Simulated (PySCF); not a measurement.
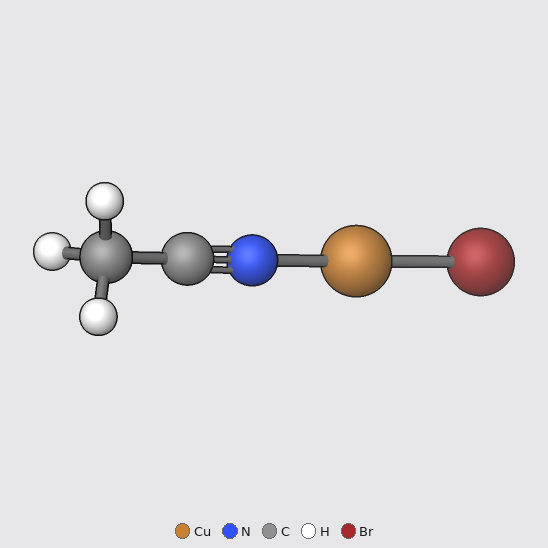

The picture shows a molecular structure as a ball-and-stick model.

Charge 0, singlet.

Which formula does it have?

C2H3BrCuN, 8 atoms: 2 carbon, 3 hydrogen, 1 bromine, 1 copper and 1 nitrogen.

Count the bonded pairs by element.

3 C–H, 1 C–C, 1 C–N, 1 Cu–N, 1 Br–Cu.

Write the SMILES.

CC#[N]->[Cu][Br]

The parts below concern this one geometry. Atoms keep their numbers from picture to picture. The geometry was computed by an optimisation with PBE0-D3(BJ)/def2-SVP. No frequency run is at hand to confirm it as a minimum. Other spin states may lie lower.

## Geometry

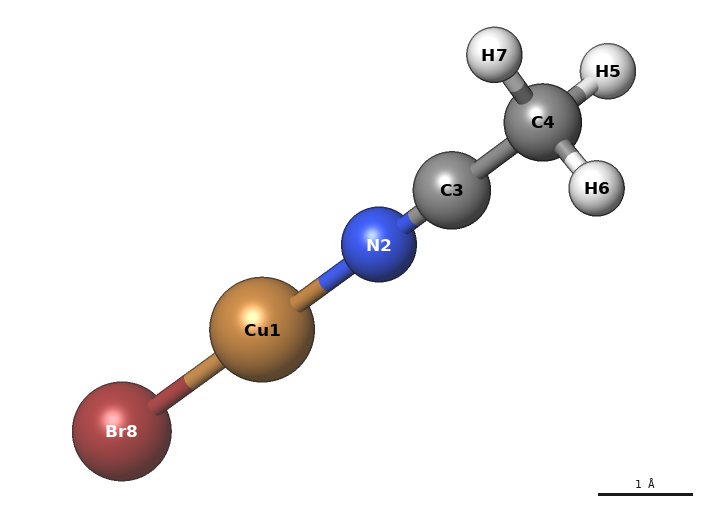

Numbered structure. No frequency run is at hand to confirm it as a minimum.

Which atoms are bonded, and how long are the bonds?

| bond | length (Å) |
| --- | --- |
| Cu1–N2 | 1.854 |
| Cu1–Br8 | 2.222 |
| N2–C3 | 1.155 |
| C3–C4 | 1.447 |
| C4–H5 | 1.100 |
| C4–H6 | 1.100 |
| C4–H7 | 1.100 |

## Electronic properties

No frequency run is at hand to confirm it as a minimum. Level of theory: B3LYP/def2-SVPD, gas phase (PySCF 2.14.0). Excitations: vertical, linear response.

Predict the main results.

- dipole moment: 11.31 D
- HOMO energy (Kohn–Sham orbital): −6.19 eV
- LUMO energy (Kohn–Sham orbital): −1.31 eV
- HOMO–LUMO gap: 4.87 eV
- mean static polarisability: 83.8 bohr³
- lowest vertical singlet excitation: 4.04 eV
- its oscillator strength: 0.000
- brightest of the 15 lowest singlets: 4.47 eV
- its oscillator strength: 0.21

## Metal centre

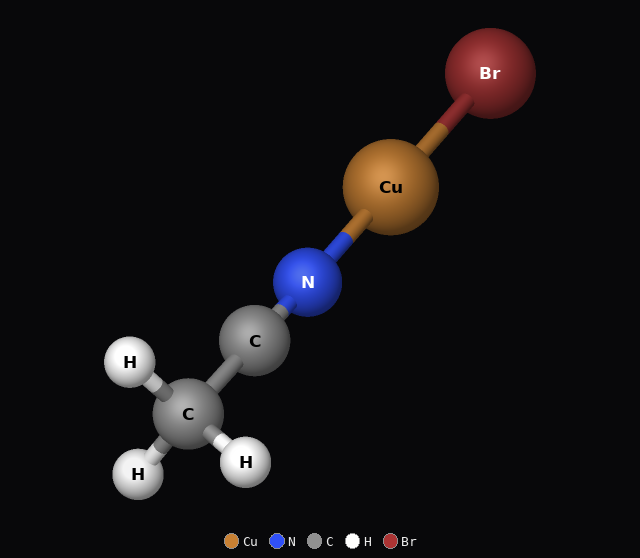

A molecule with one transition-metal atom. No frequency run is at hand to confirm it as a minimum.

Describe the coordination sphere.

Cu binds 2 atoms: 1 N at 1.85 Å, 1 Br at 2.22 Å. The arrangement is linear.

Give the formal oxidation state and the d-electron count.

Cu(I), d¹⁰, counting the ligands as closed-shell ions or neutral donors.

## Spin–spin coupling

No frequency run is at hand to confirm it as a minimum. Properties computed with PBE/pcJ-1 (pcSseg-1 on Br) (pcSseg-1 on Cu) indirect spin-spin coupling, non-relativistic, gas phase (PySCF 2.14.0). Isotopes: 13C, 1H, 15N.

Give the spin–spin coupling constants of these pairs, with the number of bonds between them: N2/C3, C4/H6, C4/H7, C4/H5, C3/H5, H5/H6, H6/H7, N2/H6.

| pair | bonds apart | J (Hz) |
| --- | --- | --- |
| N2, C3 | 1 | −34.2 |
| C4, H6 | 1 | 132.4 |
| C4, H7 | 1 | 132.1 |
| C4, H5 | 1 | 132.4 |
| C3, H5 | 2 | −8.6 |
| H5, H6 | 2 | −16.1 |
| H6, H7 | 2 | −16.1 |
| N2, H6 | 3 | −1.7 |

Timing: 3 timed runs behind this (inputs of 8 atoms) took 56 s to 2.5 min of wall time each, on one thread of Arm Neoverse N1. For example: TDDFT B3LYP/def2-SVPD, 56 s; PBE0-D3(BJ)/def2-SVP geometry optimisation, 2.5 min. The times give a sense of scale, and aren't a controlled comparison. The hosts were shared with other jobs, which can slow a run.
